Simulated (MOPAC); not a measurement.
# C3H10GeSe (SMILES C[Se][GeH]([CH3])[CH3]): a chain of runs, part 3 of 3

MOPAC 23.2.5. The steps go on from the part before.

## Step 6: The doublet cation: a geometry optimisation at PM6-D3H4 (run 5)

mol.mop

```
PM6-D3H4 CHARGE=1 CYCLES=200 UHF DOUBLET GNORM=0.5 AUX(PRECISION=6) THREADS=1


C     -1.459199 +1     0.782263 +1     2.228967 +1
Se     0.428139 +1     0.876123 +1     1.726138 +1
Ge     0.173269 +1     0.222618 +1    -0.547326 +1
C     -0.281522 +1    -1.666727 +1    -0.629150 +1
C      1.898239 +1     0.490755 +1    -1.400432 +1
H     -2.084746 +1     1.460065 +1     1.611094 +1
H     -1.513660 +1     1.112707 +1     3.291955 +1
H     -1.845585 +1    -0.256693 +1     2.156538 +1
H     -0.900877 +1     1.034965 +1    -1.240650 +1
H     -0.331109 +1    -1.987970 +1    -1.691477 +1
H      0.495004 +1    -2.268363 +1    -0.109395 +1
H     -1.262326 +1    -1.851759 +1    -0.145054 +1
H      2.201534 +1     1.557597 +1    -1.341217 +1
H      2.672970 +1    -0.133706 +1    -0.905621 +1
H      1.828349 +1     0.191498 +1    -2.468685 +1
```

Launch:

```sh
$ mopac mol.mop
```

mol.out:

```text
MOPAC v23.2.5
PM6-D3H4 CALCULATION RESULTS

 *  PM6-D3H4   - CORRECT DISPERSION AND HYDROGEN BOND TERMS USING THE D3H4 METHOD
 *  DOUBLET    - SPIN STATE DEFINED AS A DOUBLET
 *  UHF        - UNRESTRICTED HARTREE-FOCK CALCULATION
 *
 *
 *
 *                 CHARGE ON SYSTEM = +1
 *
 *
 *
 *  THREADS=1  - MULTI-THREADING NOT USED
 *  CYCLES=    - DO A MAXIMUM OF 200 STEPS
 *  GNORM      - EXIT WHEN GRADIENT NORM DROPS BELOW 0.500
 *  AUX        - OUTPUT AUXILIARY INFORMATION
PM6-D3H4 CHARGE=1 CYCLES=200 UHF DOUBLET GNORM=0.5 AUX(PRECISION=6) THREADS=1

   ATOM   CHEMICAL          X               Y               Z
  NUMBER   SYMBOL      (ANGSTROMS)     (ANGSTROMS)     (ANGSTROMS)

     1       C         -1.45919900  *   0.78226300  *   2.22896700  *
     2      Se          0.42813900  *   0.87612300  *   1.72613800  *
     3      Ge          0.17326900  *   0.22261800  *  -0.54732600  *
     4       C         -0.28152200  *  -1.66672700  *  -0.62915000  *
     5       C          1.89823900  *   0.49075500  *  -1.40043200  *
     6       H         -2.08474600  *   1.46006500  *   1.61109400  *
     7       H         -1.51366000  *   1.11270700  *   3.29195500  *
     8       H         -1.84558500  *  -0.25669300  *   2.15653800  *
     9       H         -0.90087700  *   1.03496500  *  -1.24065000  *
    10       H         -0.33110900  *  -1.98797000  *  -1.69147700  *
    11       H          0.49500400  *  -2.26836300  *  -0.10939500  *
    12       H         -1.26232600  *  -1.85175900  *  -0.14505400  *
    13       H          2.20153400  *   1.55759700  *  -1.34121700  *
    14       H          2.67297000  *  -0.13370600  *  -0.90562100  *
    15       H          1.82834900  *   0.19149800  *  -2.46868500  *

          CARTESIAN COORDINATES

    NO.       ATOM           X           Y           Z

     1         C         -1.4592      0.7823      2.2290
     2        Se          0.4281      0.8761      1.7261
     3        Ge          0.1733      0.2226     -0.5473
     4         C         -0.2815     -1.6667     -0.6292
     5         C          1.8982      0.4908     -1.4004
     6         H         -2.0847      1.4601      1.6111
     7         H         -1.5137      1.1127      3.2920
     8         H         -1.8456     -0.2567      2.1565
     9         H         -0.9009      1.0350     -1.2407
    10         H         -0.3311     -1.9880     -1.6915
    11         H          0.4950     -2.2684     -0.1094
    12         H         -1.2623     -1.8518     -0.1451
    13         H          2.2015      1.5576     -1.3412
    14         H          2.6730     -0.1337     -0.9056
    15         H          1.8283      0.1915     -2.4687

           Empirical Formula: C3 H10 Se Ge  =    15 atoms

      MOLECULAR POINT GROUP   :   C1

 DOUBLET STATE CALCULATION

          UHF CALCULATION, NO. OF ALPHA ELECTRONS =   16
                           NO. OF BETA  ELECTRONS =   15

          Geometry optimization using EF

          DIAGONAL MATRIX USED AS START HESSIAN

 CYCLE:     1 TIME:   0.012 TIME LEFT:  2.00D  GRAD.:    52.077 HEAT:  165.8574
 CYCLE:     2 TIME:   0.008 TIME LEFT:  2.00D  GRAD.:    39.402 HEAT:  164.7441
 CYCLE:     3 TIME:   0.012 TIME LEFT:  2.00D  GRAD.:    17.570 HEAT:  164.1153
 CYCLE:     4 TIME:   0.004 TIME LEFT:  2.00D  GRAD.:    19.671 HEAT:  164.0879
 CYCLE:     5 TIME:   0.004 TIME LEFT:  2.00D  GRAD.:     7.454 HEAT:  163.8213
 CYCLE:     6 TIME:   0.008 TIME LEFT:  2.00D  GRAD.:    11.670 HEAT:  163.8103
 CYCLE:     7 TIME:   0.004 TIME LEFT:  2.00D  GRAD.:    10.708 HEAT:  163.7628
 CYCLE:     8 TIME:   0.004 TIME LEFT:  2.00D  GRAD.:     9.016 HEAT:  163.7125
 CYCLE:     9 TIME:   0.004 TIME LEFT:  2.00D  GRAD.:     3.542 HEAT:  163.6674
 CYCLE:    10 TIME:   0.008 TIME LEFT:  2.00D  GRAD.:     4.430 HEAT:  163.6592
 CYCLE:    11 TIME:   0.004 TIME LEFT:  2.00D  GRAD.:     2.953 HEAT:  163.6445
 CYCLE:    12 TIME:   0.004 TIME LEFT:  2.00D  GRAD.:     2.292 HEAT:  163.6294
 CYCLE:    13 TIME:   0.008 TIME LEFT:  2.00D  GRAD.:     1.915 HEAT:  163.6207
 CYCLE:    14 TIME:   0.004 TIME LEFT:  2.00D  GRAD.:     1.980 HEAT:  163.6117
 CYCLE:    15 TIME:   0.004 TIME LEFT:  2.00D  GRAD.:     1.938 HEAT:  163.6039
 CYCLE:    16 TIME:   0.004 TIME LEFT:  2.00D  GRAD.:     1.609 HEAT:  163.5945
 CYCLE:    17 TIME:   0.008 TIME LEFT:  2.00D  GRAD.:     1.505 HEAT:  163.5890
 CYCLE:    18 TIME:   0.004 TIME LEFT:  2.00D  GRAD.:     1.694 HEAT:  163.5851
 CYCLE:    19 TIME:   0.004 TIME LEFT:  2.00D  GRAD.:     1.364 HEAT:  163.5820
 CYCLE:    20 TIME:   0.008 TIME LEFT:  2.00D  GRAD.:     0.967 HEAT:  163.5800
 CYCLE:    21 TIME:   0.004 TIME LEFT:  2.00D  GRAD.:     0.733 HEAT:  163.5789
 CYCLE:    22 TIME:   0.004 TIME LEFT:  2.00D  GRAD.:     0.619 HEAT:  163.5783
 CYCLE:    23 TIME:   0.004 TIME LEFT:  2.00D  GRAD.:     0.596 HEAT:  163.5774
 CYCLE:    24 TIME:   0.004 TIME LEFT:  2.00D  GRAD.:     0.643 HEAT:  163.5766
 CYCLE:    25 TIME:   0.004 TIME LEFT:  2.00D  GRAD.:     0.606 HEAT:  163.5759
 CYCLE:    26 TIME:   0.004 TIME LEFT:  2.00D  GRAD.:     0.466 HEAT:  163.5752

     GRADIENT =  0.46558 IS LESS THAN CUTOFF =  0.50000

 -------------------------------------------------------------------------------
 PM6-D3H4 CHARGE=1 CYCLES=200 UHF DOUBLET GNORM=0.5 AUX(PRECISION=6) THREADS=1

     GEOMETRY OPTIMISED USING EIGENVECTOR FOLLOWING (EF).
     SCF FIELD WAS ACHIEVED

                              PM6-D3H4 CALCULATION

          FINAL HEAT OF FORMATION =        163.57519 KCAL/MOL =     684.39861 KJ/MOL

          COSMO AREA              =        158.20 SQUARE ANGSTROMS
          COSMO VOLUME            =        158.61 CUBIC ANGSTROMS

          GRADIENT NORM           =          0.46558          =       0.12021 PER ATOM
          IONIZATION POTENTIAL    =         14.416011 EV
          ALPHA SOMO LUMO (EV)    =        -14.715 -5.543
          BETA  SOMO LUMO (EV)    =        -14.416 -7.453
          NO. OF ALPHA ELECTRONS  =         16
          NO. OF BETA  ELECTRONS  =         15
          MOLECULAR WEIGHT        =        197.6620         POINT GROUP:  C1

          MOLECULAR DIMENSIONS (Angstroms)

            Atom       Atom       Distance
            H    15    H     7     6.76248
            H    13    H    12     4.45928
            H     9    H    11     3.32362

          SCF CALCULATIONS        =         30

          WALL-CLOCK TIME         =      0.156 SECONDS
          COMPUTATION TIME        =      0.157 SECONDS

   ATOM   CHEMICAL          X               Y               Z
  NUMBER   SYMBOL      (ANGSTROMS)     (ANGSTROMS)     (ANGSTROMS)

     1       C         -1.42779375  *   0.78557681  *   2.24488319  *
     2      Se          0.41974046  *   0.85473879  *   1.73035854  *
     3      Ge          0.16488224  *   0.21356596  *  -0.63253004  *
     4       C         -0.28948658  *  -1.64846136  *  -0.57360436  *
     5       C          1.90509236  *   0.51480887  *  -1.36597459  *
     6       H         -2.07628208  *   1.46124228  *   1.62934368  *
     7       H         -1.52297648  *   1.11070975  *   3.31734948  *
     8       H         -1.84388562  *  -0.25458104  *   2.17328543  *
     9       H         -0.91983616  *   1.08266807  *  -1.22120842  *
    10       H         -0.34747273  *  -2.03382539  *  -1.62786287  *
    11       H          0.48359945  *  -2.26037599  *  -0.05252625  *
    12       H         -1.27718676  *  -1.84112626  *  -0.09858388  *
    13       H          2.22449495  *   1.58120212  *  -1.30565521  *
    14       H          2.68909524  *  -0.11442895  *  -0.88241370  *
    15       H          1.89093710  *   0.23541963  *  -2.45415237  *

                             CARTESIAN COORDINATES

   1    C       -1.427793750     0.785576806     2.244883187
   2   Se        0.419740461     0.854738790     1.730358543
   3   Ge        0.164882242     0.213565956    -0.632530040
   4    C       -0.289486584    -1.648461359    -0.573604364
   5    C        1.905092358     0.514808873    -1.365974585
   6    H       -2.076282083     1.461242283     1.629343684
   7    H       -1.522976477     1.110709754     3.317349485
   8    H       -1.843885621    -0.254581037     2.173285428
   9    H       -0.919836164     1.082668069    -1.221208420
  10    H       -0.347472725    -2.033825388    -1.627862866
  11    H        0.483599449    -2.260375987    -0.052526254
  12    H       -1.277186760    -1.841126263    -0.098583879
  13    H        2.224494945     1.581202117    -1.305655208
  14    H        2.689095241    -0.114428954    -0.882413696
  15    H        1.890937095     0.235419627    -2.454152365

           Empirical Formula: C3 H10 Se Ge  =    15 atoms

      MOLECULAR POINT GROUP   :   C1

          ALPHA EIGENVALUES
 -29.55812 -28.45988 -27.71439 -25.82239 -21.80473 -19.25586 -19.02810 -18.19708
 -17.85211 -17.60495 -17.42418 -17.15222 -15.67639 -15.18652 -14.88554 -14.71484
  -5.54328  -4.30235  -2.43218  -2.11341  -1.26311   0.66322   0.76919   1.67377
   1.80520   1.86636   1.92052   1.98494   2.90505   3.03705

           BETA EIGENVALUES
 -29.25045 -28.43560 -27.69844 -23.13395 -21.49867 -18.97703 -18.76259 -18.15568
 -17.84547 -17.48818 -17.31246 -17.11023 -15.33406 -15.09483 -14.41601  -7.45307
  -5.31797  -4.08362  -2.39388  -2.09170  -1.21117   0.70009   0.78301   1.68595
   1.80986   1.87212   1.91665   1.98449   2.90697   3.03628

              NET ATOMIC CHARGES AND DIPOLE CONTRIBUTIONS

  ATOM NO.   TYPE          CHARGE      No. of ELECS.   s-Pop       p-Pop
    1          C          -0.612045        4.6120     1.10804     3.50401
    2         Se           0.528466        5.4715     1.98788     3.48365
    3         Ge           0.519564        3.4804     1.17791     2.30252
    4          C          -0.683379        4.6834     1.10334     3.58004
    5          C          -0.684387        4.6844     1.10218     3.58220
    6          H           0.219069        0.7809     0.78093
    7          H           0.226343        0.7737     0.77366
    8          H           0.222244        0.7778     0.77776
    9          H           0.055475        0.9445     0.94453
   10          H           0.213293        0.7867     0.78671
   11          H           0.198268        0.8017     0.80173
   12          H           0.190254        0.8097     0.80975
   13          H           0.196278        0.8037     0.80372
   14          H           0.198846        0.8012     0.80115
   15          H           0.211712        0.7883     0.78829
 DIPOLE           X         Y         Z       TOTAL
 POINT-CHG.    -1.300     0.686     1.245     1.926
 HYBRID        -0.135    -0.225     0.177     0.316
 SUM           -1.435     0.461     1.422     2.072

          ATOMIC ORBITAL ELECTRON POPULATIONS

     Atom    s        px        py        pz
    1  C   1.10804   1.04504   1.22236   1.23661
    2 Se   1.98788   1.02754   1.07906   1.37705
    3 Ge   1.17791   0.85741   0.81351   0.63161
    4  C   1.10334   1.21081   1.13633   1.23290
    5  C   1.10218   1.14682   1.21908   1.21630
    6  H   0.78093
    7  H   0.77366
    8  H   0.77776
    9  H   0.94453
   10  H   0.78671
   11  H   0.80173
   12  H   0.80975
   13  H   0.80372
   14  H   0.80115
   15  H   0.78829

                    (SZ)    =    0.500000
                    (S**2)  =    0.764305

          ATOMIC ORBITAL SPIN POPULATIONS

    Atom   Total    s     px     py     pz
         Atomic
    1  C -0.0697 -0.009 -0.063  0.011 -0.008
    2 Se  1.0800  0.002  0.083  0.875  0.121
    3 Ge -0.0901 -0.006 -0.005 -0.017 -0.063
    4  C  0.0286  0.004  0.003  0.022  0.000
    5  C -0.0006  0.000  0.001  0.000 -0.002
    6  H  0.0193  0.019
    7  H  0.0032  0.003
    8  H  0.0227  0.023
    9  H  0.0131  0.013
   10  H -0.0021 -0.002
   11  H -0.0011 -0.001
   12  H -0.0010 -0.001
   13  H -0.0002 -0.000
   14  H -0.0001 -0.000
   15  H -0.0019 -0.002

 *                    *
 * JOB ENDED NORMALLY *
 *                    *

 TOTAL JOB TIME:             0.16 SECONDS

 == MOPAC DONE ==
```

Wall time 0.18 s (1 thread of Arm Neoverse N1, shared host).

Steps, from the record of the run:

```tsv
step	energy from the first frame kept (eV)	largest force (eV/Å)
0	0.0000	1.4367
2	-0.0755	0.4730
4	-0.0883	0.1430
6	-0.0908	0.2061
8	-0.0950	0.0904
10	-0.0960	0.0627
12	-0.0970	0.0329
14	-0.0977	0.0349
16	-0.0984	0.0270
18	-0.0987	0.0224
20	-0.0988	0.0156
22	-0.0989	0.0113
24	-0.0989	0.0156
25	-0.0990	0.0113
```

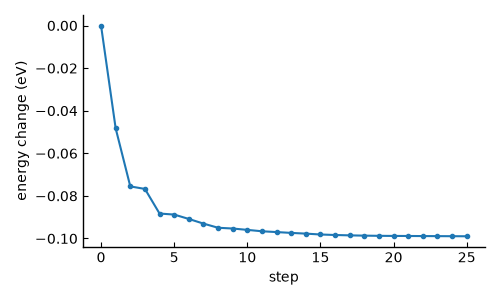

Energy along the run.

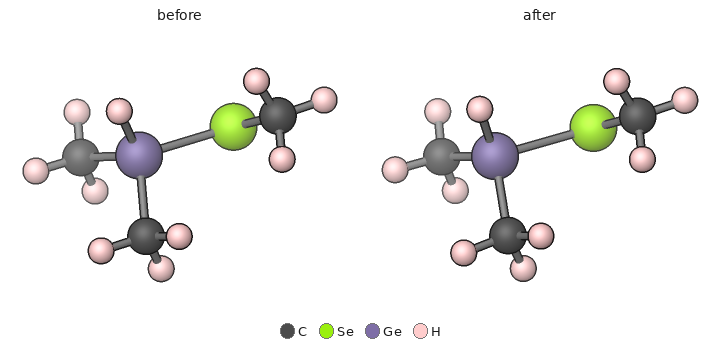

Before and after, at one scale.

After the run. Bond lengths: C1–Se2 1.919 Å, Se2–Ge3 2.462 Å, Ge3–C4 1.918 Å, Ge3–C5 1.912 Å, C1–H6 1.121 Å, C1–H7 1.125 Å, C1–H8 1.123 Å, Ge3–H9 1.509 Å, C4–H10 1.124 Å, C4–H11 1.115 Å, C4–H12 1.113 Å, C5–H13 1.115 Å, C5–H14 1.116 Å, C5–H15 1.124 Å. Some angles: C1–Se2–Ge3 98.5°, Se2–Ge3–C4 104.4°, Se2–Ge3–C5 103.5°, C4–Ge3–C5 112.4°, Se2–C1–H6 112.8°, Se2–C1–H7 109.1°, Se2–C1–H8 111.9°, Se2–Ge3–H9 107.4°, C4–Ge3–H9 113.6°, C5–Ge3–H9 114.4°.

## Step 7: What came out

What follows sums up all 3 parts.

| quantity | value |
| --- | --- |
| run 1, PM6-D3H4: dipole moment | 1.60 D |
| run 1, PM6-D3H4: HOMO energy | -8.31 eV |
| run 1, PM6-D3H4: LUMO energy | -0.55 eV |
| run 1, PM6-D3H4: HOMO–LUMO gap | 7.77 eV |
| run 1, PM6-D3H4: heat of formation | -18.9 kcal/mol |
| run 2, PM6-D3H4: lowest harmonic wavenumber | 20 cm⁻¹ |
| run 2, PM6-D3H4: highest harmonic wavenumber | 2851 cm⁻¹ |
| run 2, PM6-D3H4: zero-point energy | 291.0 kJ/mol |
| doublet cation, run 4: total energy | -26.40269 Eh |
| doublet cation, run 4: HOMO energy (over α and β) | -14.67 eV |
| doublet cation, run 4: LUMO energy (over α and β) | -7.70 eV |
| doublet cation, run 4: dispersion energy | -6.81 kJ/mol |
| doublet cation, run 4: heat of formation | 165.9 kcal/mol |
| doublet cation, run 4: ⟨S²⟩ | 0.765 |
| doublet cation, run 5: HOMO energy (over α and β) | -14.42 eV |
| doublet cation, run 5: LUMO energy (over α and β) | -7.45 eV |
| doublet cation, run 5: heat of formation | 163.6 kcal/mol |
| doublet cation, run 5: ⟨S²⟩ | 0.764 |
| vertical ionisation energy (to the doublet cation) | 8.010 eV |
| adiabatic ionisation energy (to the doublet cation, no zero-point term) | 7.911 eV |

**Reading.** Removing an electron at fixed nuclei costs 8.01 eV (185 kcal/mol). The adiabatic ionisation energy (to the doublet cation, no zero-point term) is 7.91 eV (763 kJ/mol). The optimisation (run 1, PM6-D3H4) took 33 steps and changed the energy by -0.419 eV. All 39 modes (run 2, PM6-D3H4) are real, though the softest (20 cm⁻¹) is within numerical noise. Mulliken charges (run 3, PM6-D3H4) run from -0.78 on C4 to +0.36 on Ge3. The optimisation (doublet cation, run 5) took 25 steps and changed the energy by -0.099 eV.
